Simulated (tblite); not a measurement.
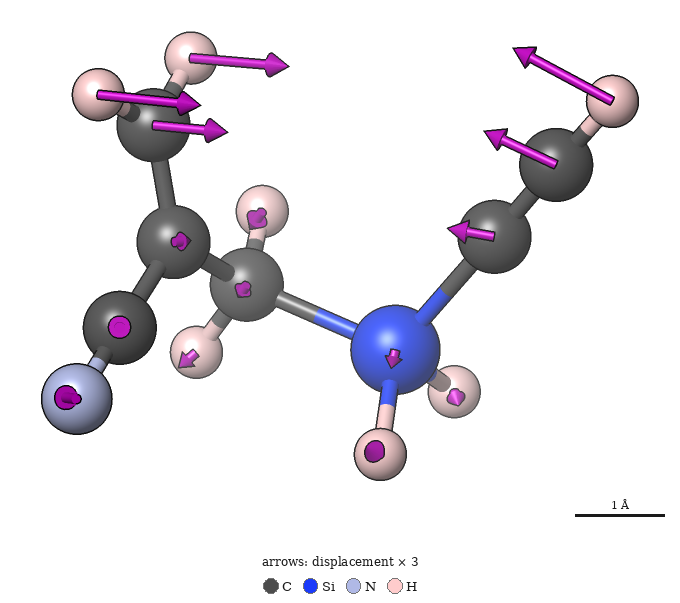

This is a relaxation of C₆H₇NSi. The starting structure is drawn; purple arrows show the displacements, 3 times their true length. The two geometries are superimposed by the best rigid fit.

Style: ball-and-stick. Shown at a tilt.

Level of theory: tblite 0.8.0, GFN2-xTB geometry optimisation, gas phase. 

**What did the optimiser do to the structure, and how much energy did it gain?**

Over 97 geometry steps the energy falls by 3.69 kcal/mol. The atom that moves furthest after the best rigid fit is an H atom (0.43 Å). Largest moves by element: H 0.43 Å, C 0.31 Å, N 0.22 Å, Si 0.08 Å. Among the contacts that change: C–Si 1.881 → 1.921 Å, C–C 1.524 → 1.491 Å, H–Si 1.495 → 1.466 Å, C–Si 1.877 → 1.849 Å. Among the angles between lasting bonds that change: C–Si–C 111.7° → 105.8°, H–Si–H 107.5° → 112.8°, C–C–C 121.0° → 124.9°.

Run time: the GFN2-xTB geometry optimisation behind this (15 atoms in its input) took 0.52 s on one thread of Arm Neoverse V2, with a peak memory of 0.18 GiB. The host was shared with other jobs, which can slow a run.
